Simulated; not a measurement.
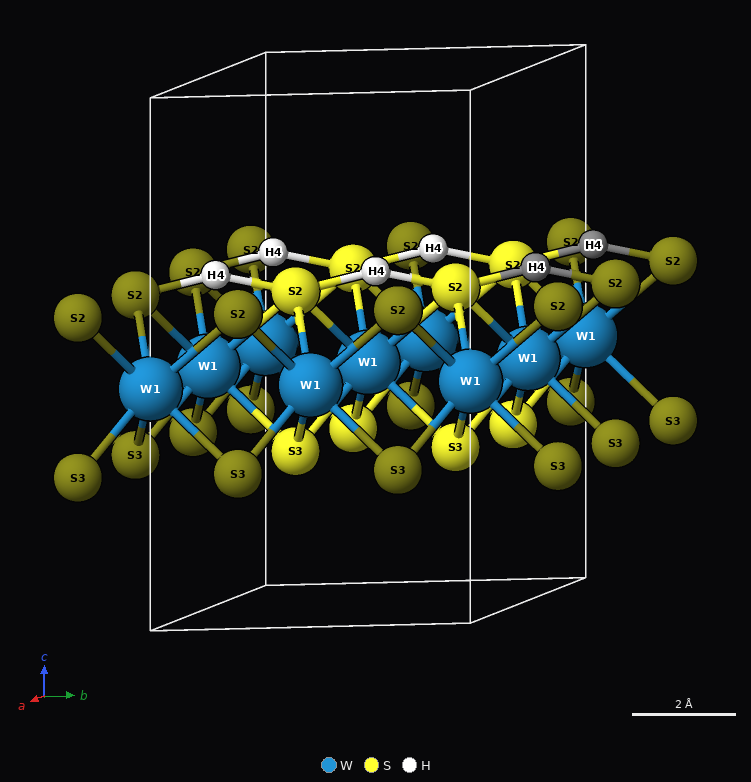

The structure as given in the input (ball-and-stick view of the 2 × 2 repeat of the cell, with the vacuum cut short, seen slightly off an axis; neighbours outside the cell are drawn fainter; atoms are numbered from 1 in the order of the input). An atom can appear more than once, as a periodic image.

Run report: WHS₂, geometry relaxation (part 1 of 3)

- system: WHS₂ (slab, 4 atoms in the cell)
- method: DFT PBE+D3(BJ), scalar-relativistic, plane waves, PAW, PAW set soft_1, spin-polarised

The input holds or restrains some coordinates. Forces given for the steps count only the free coordinates. Figures and captions count atoms from 1; the log counts them from 0 in places.

Input file
```yaml
crystal:
  lattice:
    - [3.1595945778, 0.0, 0.0]
    - [-1.5797972889, 2.7362891701, 0.0]
    - [0.0, 0.0, 18.6518812979]
  atoms:
    - { symbol: W, position: [0.0, 0.0, 0.2989478948] }
    - { symbol: S, position: [0.3333333333, 0.6666666667, 0.3834402109] }
    - { symbol: S, position: [0.3333333333, 0.6666666667, 0.2144555788] }
    - { symbol: H, position: [0.3333333333, 1.1666666667, 0.4025545171], spin: 1.0 }
basis:
  ecutwfc: 420
kpoints:
  mp_grid: { grid: [9, 9, 1] }
hamiltonian:
  xc: pbe
  pseudopotentials: { kind: paw, paw: { folder: soft_1 } }
  dispersion: d3bj
scf:
  occupations: { method: gaussian, width: 0.05 }
output:
  forces: true
  eigenvalues: true
  populations: true
  write_density: true
  write_potential: true
  elf: true
  volumetric_format: npy
magnetization:
  spin_polarized: true
relax:
  adjacent_minimum: "off"
  f_tol: 0.025
  max_steps: 16
  constraints: [{ sites: [0, 1, 2] }, { sites: [3], fix: xy }]
efield:
  axis: 3
  dipole_correction: true
  ramp_width: 0.04
```

Hardware: 1 thread of Arm Neoverse V1, 24 GiB of memory available, shared host.

Launch command:
```bash
dft run input.yaml --threads 1 --pin off --max-ram 3072MiB --backend cpu --events-out ev --progress --plain --runs-dir out
```

What the program printed
```
Engine: dft, aarch64-unknown-linux-gnu
Pseudopotentials: kind: paw
Pseudopotential: W, paw, valence charge 14, recommended cutoff 420 eV (normal), [file]
Pseudopotential: S, paw, valence charge 6, recommended cutoff 420 eV (normal), [file]
Pseudopotential: H, paw, valence charge 1, recommended cutoff 420 eV (normal), [file]
Functional definition: PBE
  parameter kappa = 0.804
  parameter beta = 0.06672455060314922
  exchange = pbe_x(kappa = kappa, mu = beta*pi^2/3)
  correlation = pbe_c(beta = beta)
Crystal: 4 atoms, lattice volume = 161.256 Å³
Basis set: ecut = 420 eV, 3135 PW (Γ), exchange–correlation on 48×48×250 points (8 copies of the dense FFT grid, shifted against one another)
Bands: 18, of which v1, the nominal top of the filled ones, is band 14 counted from 1 (13 counted from 0)
Symmetry: 2 space group operations
k-points: 25 of 81 (time reversal used)
Non-local potential: W, projectors of the file, l = 0: 3, l = 1: 2, l = 2: 2, l = 3: 1
Non-local potential: S, projectors of the file, l = 0: 2, l = 1: 2, l = 2: 1
Non-local potential: H, projectors of the file, l = 0: 2, l = 1: 1
PAW form: soft (Blöchl's): semilocal exchange-correlation on the pseudo side does not see the compensation charge
PAW one-centre angular grid: W, 590 points (default); XC on 64 Gauss nodes
PAW one-centre angular grid: S, 110 points (default); XC on 64 Gauss nodes
PAW one-centre angular grid: H, 110 points (default); XC on 64 Gauss nodes
Initial density: superposition of atomic densities (neutral atoms: chi_scale 0, normalization atom)
Starting moments: Σ|m| = 1 μB on 1 of 4 sites
Initial wavefunctions: pseudopotential atomic-orbital guess
Functional: x = pbe(κ = 0.804, μ = 0.2195149727645171), c = pbe(β = 0.06672455060314922)
SCF iter   1: F=—  HF=-12206.726977 eV  |F-HF|=—  |Δ(HF+E_count)|=         —  Δρ=1.75e-2 (↑1.44e-2 ↓1.75e-2)  dr2=1.38e0  dr2_m=1.48e-1  M=0.476 μB ∫|m|=0.515 μB  β_m=0.30  ethr=3.10e-3  p=-0.000 e·Å  D=-4.48e-7 V/Å  ΔV_dip=0.00 eV  dr2_dipole=5.45e-2  V_vac-E_F(+/−)=5.12/5.12 eV  ⟨swp⟩=11.2  Hψ=7488  notcnv=0
efield: sawtooth ramp at fractional position 0.7885 (placed from the atoms, in the widest stretch of the axis that holds none; the zero of the levels goes with the place), width 0.0400; the density the first Hamiltonian is built on has a dipole p = -0.000 e·Å; the dipole correction subtracts the counter field D = -4.48e-7 V/Å, which shifts the + side's vacuum level by +0.00 eV against the − side's; the planar-averaged density in the ramp window peaks in size at 1.5e-6 e/Å³
preconditioner: auto → LDOS  [metal: Δε(μ)=0.036 eV  Ē_g=9.501 eV  σ=0.050 eV  W_gap=0.38  n_scr=12 (ndim 8)  ℏωp=12.7 eV  f_vac=0.625  D(μ)=1.22/eV (n_scr^D=6)]
spin=Collinear: LDOS preconditioning applied to the charge; magnetization (m = ρ↑ − ρ↓) channel mixes plain (no charge-response kernel on spin).
SCF iter   2: F=—  HF=-12206.672184 eV  |F-HF|=—  |Δ(HF+E_count)|=   5.48e-2  Δρ=1.43e-2 (↑9.96e-3 ↓1.43e-2)  dr2=4.43e-1  dr2_m=1.18e-1  M=0.341 μB ∫|m|=0.379 μB  β_m=0.30  ethr=3.10e-3  p=0.009 e·Å  D=1.06e-2 V/Å  ΔV_dip=-0.20 eV  dr2_dipole=1.27e-2  V_vac-E_F(+/−)=4.53/4.73 eV  ⟨swp⟩=2.7  Hψ=1871  notcnv=0  defer=17  κ⁻¹=1.0e0(r=1)
SCF iter   3: F=—  HF=-12206.720881 eV  |F-HF|=—  |Δ(HF+E_count)|=   4.87e-2  Δρ=1.08e-2 (↑6.29e-3 ↓1.08e-2)  dr2=1.18e-1  dr2_m=8.36e-2  M=0.260 μB ∫|m|=0.302 μB  β_m=0.30  ethr=1.64e-3  p=0.022 e·Å  D=2.52e-2 V/Å  ΔV_dip=-0.47 eV  dr2_dipole=1.76e-5  V_vac-E_F(+/−)=3.89/4.36 eV  ⟨swp⟩=2.8  Hψ=1581  notcnv=0  defer=17  κ⁻¹=1.6e-2(r=2)
SCF iter   4: F=—  HF=-12206.789997 eV  |F-HF|=—  |Δ(HF+E_count)|=   6.91e-2  Δρ=7.92e-3 (↑4.68e-3 ↓7.92e-3)  dr2=4.03e-2  dr2_m=5.59e-2  M=0.204 μB ∫|m|=0.242 μB  β_m=0.30  ethr=4.36e-4  p=0.036 e·Å  D=4.02e-2 V/Å  ΔV_dip=-0.75 eV  dr2_dipole=3.24e-3  V_vac-E_F(+/−)=3.60/4.35 eV  ⟨swp⟩=2.8  Hψ=1636  notcnv=0  defer=18  κ⁻¹=2.3e-3(r=3)
SCF iter   5: F=—  HF=-12206.841276 eV  |F-HF|=—  |Δ(HF+E_count)|=   5.13e-2  Δρ=7.31e-3 (↑3.63e-3 ↓7.31e-3)  dr2=6.24e-2  dr2_m=3.96e-2  M=0.111 μB ∫|m|=0.159 μB  β_m=0.30  ethr=1.49e-4  p=0.036 e·Å  D=4.00e-2 V/Å  ΔV_dip=-0.75 eV  dr2_dipole=5.22e-3  V_vac-E_F(+/−)=3.62/4.37 eV  ⟨swp⟩=2.0  Hψ=1280  notcnv=0  defer=15  κ⁻¹=8.9e-4(r=4)
SCF iter   6: F=—  HF=-12206.874489 eV  |F-HF|=—  |Δ(HF+E_count)|=   3.32e-2  Δρ=6.28e-3 (↑2.81e-3 ↓6.28e-3)  dr2=6.24e-2  dr2_m=2.62e-2  M=0.069 μB ∫|m|=0.118 μB  β_m=0.30  ethr=1.49e-4  p=0.036 e·Å  D=4.08e-2 V/Å  ΔV_dip=-0.76 eV  dr2_dipole=4.89e-3  V_vac-E_F(+/−)=3.58/4.34 eV  ⟨swp⟩=2.0  Hψ=1296  notcnv=0  defer=15  κ⁻¹=7.4e-4(r=5)
SCF iter   7: F=—  HF=-12206.892167 eV  |F-HF|=—  |Δ(HF+E_count)|=   1.77e-2  Δρ=5.02e-3 (↑2.16e-3 ↓5.02e-3)  dr2=4.48e-2  dr2_m=1.60e-2  M=0.062 μB ∫|m|=0.100 μB  β_m=0.30  ethr=1.49e-4  p=0.038 e·Å  D=4.26e-2 V/Å  ΔV_dip=-0.79 eV  dr2_dipole=3.65e-3  V_vac-E_F(+/−)=3.56/4.35 eV  ⟨swp⟩=1.8  Hψ=1083  notcnv=0  defer=14  κ⁻¹=5.2e-5(r=6)
SCF iter   8: F=—  HF=-12206.899269 eV  |F-HF|=—  |Δ(HF+E_count)|=   7.10e-3  Δρ=3.68e-3 (↑1.80e-3 ↓3.68e-3)  dr2=1.89e-2  dr2_m=9.73e-3  M=0.061 μB ∫|m|=0.089 μB  β_m=0.44  ethr=1.49e-4  p=0.038 e·Å  D=4.30e-2 V/Å  ΔV_dip=-0.80 eV  dr2_dipole=1.69e-3  V_vac-E_F(+/−)=3.58/4.38 eV  ⟨swp⟩=1.6  Hψ=1152  notcnv=0  defer=14
Mixer restart at iter 8: flushing history
spin-set hold released at iteration 8 (site moments contracting): the magnetisation degrees of freedom join the quasi-Newton model from the next iteration; the mixer history was flushed
SCF iter   9: F=—  HF=-12206.907235 eV  |F-HF|=—  |Δ(HF+E_count)|=   7.97e-3  Δρ=2.75e-3 (↑1.10e-3 ↓2.75e-3)  dr2=1.30e-2  dr2_m=4.70e-3  M=0.057 μB ∫|m|=0.076 μB  β_m=0.65  ethr=7.01e-5  p=0.038 e·Å  D=4.27e-2 V/Å  ΔV_dip=-0.80 eV  dr2_dipole=1.30e-3  V_vac-E_F(+/−)=3.59/4.39 eV  ⟨swp⟩=1.9  Hψ=1035  notcnv=0  defer=14
density mixer auto → msr1: a metal under ldos (density of states about μ 0.89 of a free-electron gas's, 12 screened modes)
SCF iter  10: F=—  HF=-12206.913841 eV  |F-HF|=—  |Δ(HF+E_count)|=   6.61e-3  Δρ=4.58e-4 (↑4.58e-4 ↓3.14e-4)  dr2=7.81e-4  dr2_m=8.78e-5  M=0.013 μB ∫|m|=0.017 μB  β_m=0.73  ethr=4.81e-5  p=0.037 e·Å  D=4.11e-2 V/Å  ΔV_dip=-0.77 eV  dr2_dipole=2.35e-5  V_vac-E_F(+/−)=3.61/4.38 eV  ⟨swp⟩=2.3  Hψ=1634  notcnv=0  defer=15
SCF iter  11: F=—  HF=-12206.913928 eV  |F-HF|=—  |Δ(HF+E_count)|=   8.61e-5  Δρ=2.39e-4 (↑2.39e-4 ↓1.38e-4)  dr2=1.98e-4  dr2_m=2.79e-5  M=0.004 μB ∫|m|=0.008 μB  β_m=0.87  ethr=2.89e-6  p=0.037 e·Å  D=4.13e-2 V/Å  ΔV_dip=-0.77 eV  dr2_dipole=3.58e-5  V_vac-E_F(+/−)=3.61/4.39 eV  ⟨swp⟩=2.2  Hψ=1405  notcnv=0  defer=14
SCF iter  12: F=—  HF=-12206.913973 eV  |F-HF|=—  |Δ(HF+E_count)|=   4.51e-5  Δρ=6.75e-5 (↑6.75e-5 ↓3.16e-5)  dr2=1.82e-5  dr2_m=2.01e-6  M=-0.001 μB ∫|m|=0.002 μB  β_m=0.85  ethr=7.31e-7  p=0.036 e·Å  D=4.07e-2 V/Å  ΔV_dip=-0.76 eV  dr2_dipole=5.29e-7  V_vac-E_F(+/−)=3.62/4.38 eV  ⟨swp⟩=2.3  Hψ=1351  notcnv=0  defer=14
SCF iter  13: F=—  HF=-12206.913975 eV  |F-HF|=—  |Δ(HF+E_count)|=   2.49e-6  Δρ=2.09e-5 (↑2.09e-5 ↓1.46e-5)  dr2=1.31e-6  dr2_m=3.36e-7  M=-0.001 μB ∫|m|=0.001 μB  β_m=0.92  ethr=5.79e-8  p=0.036 e·Å  D=4.09e-2 V/Å  ΔV_dip=-0.76 eV  dr2_dipole=3.19e-7  V_vac-E_F(+/−)=3.62/4.38 eV  ⟨swp⟩=19.3  Hψ=9558  notcnv=0
SCF iter  14: F=—  HF=-12206.913976 eV  |F-HF|=—  |Δ(HF+E_count)|=   7.69e-7  Δρ=9.11e-6 (↑9.11e-6 ↓8.24e-6)  dr2=2.92e-7  dr2_m=7.42e-8  M=-0.001 μB ∫|m|=0.001 μB  β_m=0.85  ethr=4.86e-9  p=0.036 e·Å  D=4.08e-2 V/Å  ΔV_dip=-0.76 eV  dr2_dipole=9.48e-9  V_vac-E_F(+/−)=3.62/4.38 eV  ⟨swp⟩=13.9  Hψ=8216  notcnv=0
SCF iter  15: F=—  HF=-12206.913976 eV  |F-HF|=—  |Δ(HF+E_count)|=   7.63e-8  Δρ=4.54e-6 (↑4.13e-6 ↓4.54e-6)  dr2=9.37e-9  dr2_m=2.64e-8  M=-0.000 μB ∫|m|=0.001 μB  β_m=0.88  ethr=1.08e-9  p=0.036 e·Å  D=4.08e-2 V/Å  ΔV_dip=-0.76 eV  dr2_dipole=1.29e-9  V_vac-E_F(+/−)=3.62/4.38 eV  ⟨swp⟩=12.5  Hψ=7331  notcnv=0
SCF iter  16: F=—  HF=-12206.913976 eV  |F-HF|=—  |Δ(HF+E_count)|=   6.19e-8  Δρ=2.13e-6 (↑2.05e-6 ↓2.13e-6)  dr2=8.01e-9  dr2_m=5.84e-9  M=-0.000 μB ∫|m|=0.000 μB  β_m=0.90  ethr=3.47e-11  p=0.036 e·Å  D=4.08e-2 V/Å  ΔV_dip=-0.76 eV  dr2_dipole=9.72e-10  V_vac-E_F(+/−)=3.62/4.38 eV  ⟨swp⟩=10.7  Hψ=6511  notcnv=0
SCF iter  17: F=-12206.913976 eV  HF=-12206.913976 eV  |F-HF|=6.93e-10  |Δ(HF+E_count)|=   1.41e-8  Δρ=6.92e-7 (↑6.92e-7 ↓6.75e-7)  dr2=9.91e-10  dr2_m=5.06e-10  M=-0.000 μB ∫|m|=0.000 μB  ethr=2.97e-11  p=0.036 e·Å  D=4.08e-2 V/Å  ΔV_dip=-0.76 eV  dr2_dipole=1.64e-11  V_vac-E_F(+/−)=3.62/4.38 eV  ⟨swp⟩=10.5  Hψ=6366  notcnv=0
WARN: the starting moments were not kept: the SCF closed with an absolute magnetisation of 6.1e-5 μB, where they sum to 1 μB in size (1 site). That is at most 0.1 of that sum. Measured as dr2_m measures the in/out step, that magnetisation stands 4.9e-10 eV from none, at or under the dr2_threshold of 1.6e-5 eV: it is no larger than a step whose dr2_m would equal this threshold. The system may hold no moment; this SCF shows only that its start led to no more than that. To try another start: raise the starting moments (crystal.atoms[].spin, magnetization.per_species, magnetization.initial_magnetization, or on a non-collinear deck that types none of these the spinor_matrix: blocks that start its atoms; where the total moment is fixed, keep their sum and leave initial_magnetization as it is; typed ones take the place of any that the run laid by itself, positive ones on a crystal's lanthanoids without a Hubbard term where scf.initial_density.shell_occupations: [] is typed) or, if the notice of its spin-set hold's release reads "site moments contracting" or "site moments show no strong build", lengthen the hold (scf.mixing.spin_hold: { on: { confirm: 4 } }). Each may lead to a state that holds a moment. A second SCF, from the converged charge density, with the starting moments and any scf.initial_density.shell_occupations laid on it anew, would have followed, and was not run: the deck does not ask for one (magnetization.retry_lost_moments is false, the default). To let it run, set magnetization.retry_lost_moments: true and run the deck again, where that key's refused combinations let it; where memory then withholds it, that run's warning says so.
SCF 1 converged in 17 iterations: F = -12206.913976 eV  dr2 = 9.91e-10
  greatest PAW one-centre occupation: 0.999 electrons in one spin orbital (limit 2), on the W atom at site 0 (counted from 0), in its partial waves of l = 0
relax step   1: F+E_penalty+E_count = -12206.91397601 eV  Δ(F+E_penalty+E_count) = +0.000e0 eV  max|allowed force component| = 1.195e-1 eV/Å  Δτ_max = 0.0000 Å  (17 SCF iters, dr2 threshold 1.56e-5 eV, accepted)
Initial density: handed on by an earlier stage of this run
Starting moments: Σ|m| = 1 μB on 1 of 4 sites; this step starts from the density that it was given
Initial wavefunctions: those handed on with the density
iter 1 solved again at ethr=3.51e-6 eV; its pass at ethr=3.10e-3 eV (dr2=9.48e-4 eV) is discarded
```

The PBE+D3(BJ) relaxation behind this (4 atoms in its input) took 3.9 min (wall time) on one thread of Arm Neoverse V1. The machine was shared, and the program was a development build.
